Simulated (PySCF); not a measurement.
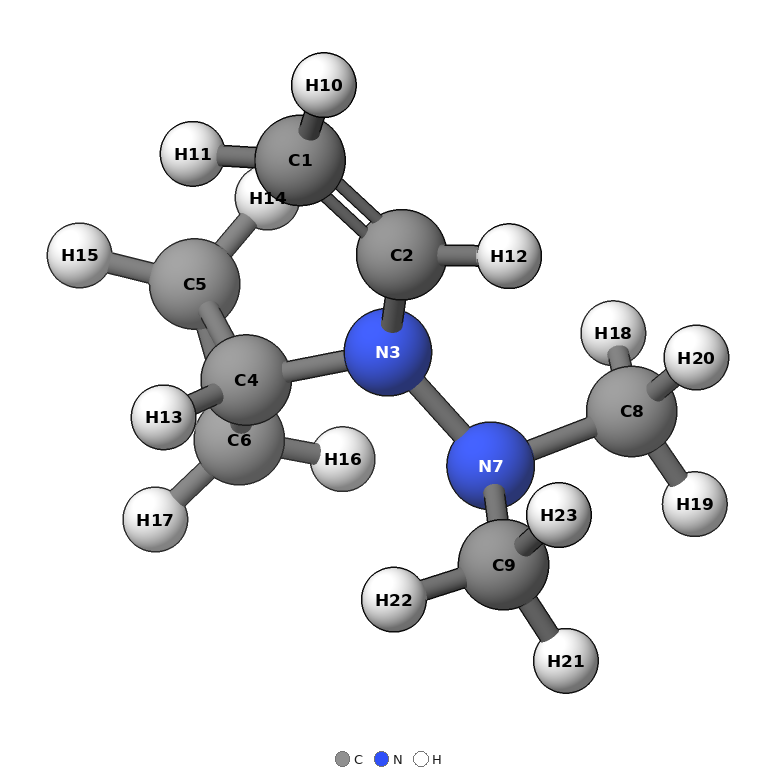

The geometry was computed by an optimisation with GFN2-xTB. No frequency run is at hand to confirm it as a minimum. Electric field gradients from the ground-state density, PBE0/pcSseg-1 (PySCF 2.14.0), non-relativistic apart from any core potentials.

Give the largest field-gradient component, the quadrupole coupling constant and the asymmetry for 14N at N3 (Q = 20.44 mb), 14N at N7 (Q = 20.44 mb).

| atom | V_zz (a.u.) | e²qQ/h (MHz) | η |
| --- | --- | --- | --- |
| N3 | −1.407 | −6.76 | 0.33 |
| N7 | −1.560 | −7.49 | 0.38 |

The PBE0/pcSseg-1 NMR shielding run behind this (23 atoms in its input) took 2.2 min on one thread (processor not recorded).
